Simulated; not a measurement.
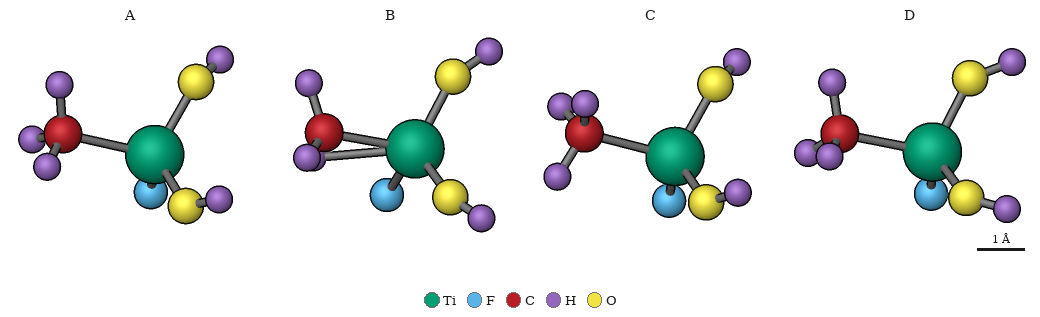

4 geometries from one relaxation of CH₅FO₂Ti, in shuffled order. The picture is a ball-and-stick view, seen at a tilt.

The run was meant to prepare an end point of a later path (reaction) calculation, from a guessed geometry; whether the relaxed structure still is that end point isn't judged here.

Theory: RKS PBE/def2-SVP. Set-up: no spin polarisation; force threshold 0.03 eV/Å; at most 50 steps.

**Put them in the order of the run, from the start to the converged end.**

B, D, A, C. They are steps 0, 4, 12, 20, at +90.4 kJ/mol, +6.56 kJ/mol, +3.08 kJ/mol relative to the last. After 18 accepted moves (20 points after the start) the energy has fallen by 90.4 kJ/mol. Largest force component: 2.7 eV/Å at the start, 0.024 eV/Å at the end. The line search rejected the trial steps at points 7, 9 of the run, counted from 0. The forces were under the threshold at step 18 (counted from 0), but the run went on from there. The atom that moves furthest after the best rigid fit is an H atom (1.12 Å). By element the largest moves are H 1.12 Å, F 0.51 Å, Ti 0.18 Å, O 0.17 Å, C 0.04 Å. Some distances before and after: H–Ti 2.231 → 2.667 Å, F–Ti 2.052 → 1.763 Å, C–Ti 2.038 → 2.080 Å, O–Ti 1.761 → 1.791 Å. Bond angles that change, for instance: Ti–O–H 162.2° → 131.2°, Ti–C–H 85.1° → 109.6°, F–Ti–C 91.0° → 106.9°. Among other motions, groups turn about C–Ti by about 55°.

The PBE/def2-SVP relaxation behind this (10 atoms in its input) needed 44 s (wall time) on 2 threads of Intel Xeon Platinum 8375C (Ice Lake), with a peak memory of 0.18 GiB. Command: `dft run input.yaml --threads 2 --pin off --max-ram 3072MiB --backend cpu --events-out ev --progress --plain --runs-dir out`. The host was shared, and the program was a development build.
